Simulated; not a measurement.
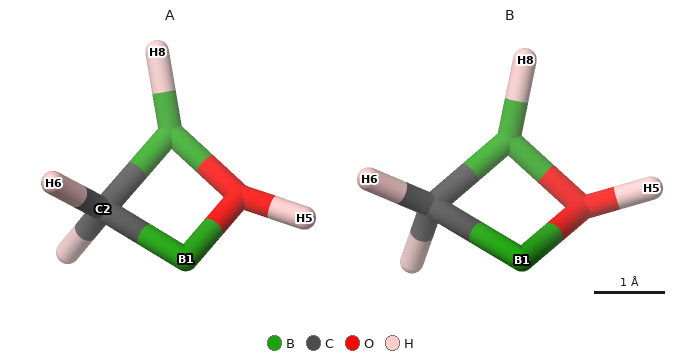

Two geometries of CH₄B₂O, drawn at one scale. One is the start of a relaxation, the other its converged end. The picture is a stick view, seen at a tilt.

All numbers below come from an electronic-structure code, RKS B3LYP-D4/STO-3G. Settings: no spin polarisation; force threshold 0.02 eV/Å; at most 50 steps.

> Which geometry has the lower energy?

Structure B is the relaxed one. The run was meant to prepare an end point of a later path (hydrogen shift) calculation, from a guessed geometry; whether the relaxed structure still is that end point isn't judged here. Over 11 geometry steps the energy falls by 2.161 eV. The largest force component goes from 5.6 to 0.013 eV/Å. The largest move after the best rigid fit is that of an H atom, 0.53 Å. By element the largest moves are H 0.53 Å, O 0.24 Å, B 0.24 Å, C 0.18 Å. Near-neighbour distances that change, for instance: B–O 1.416 → 1.643 Å, B–C 1.506 → 1.718 Å, B–C 1.572 → 1.520 Å, B–O 1.411 → 1.450 Å. Bond angles that change, for instance: B–O–H 156.3° → 121.8°, B–O–H 101.2° → 125.5°, O–B–H 138.9° → 120.0°. Among other motions, torsion angles change about B–C by about 25°. Cost: 14 s on 1 thread of Arm Neoverse V2, with other jobs on the host, peak memory 0.11 GiB.

Limits of the set-up: STO-3G is a minimal basis, so the numbers are rough.
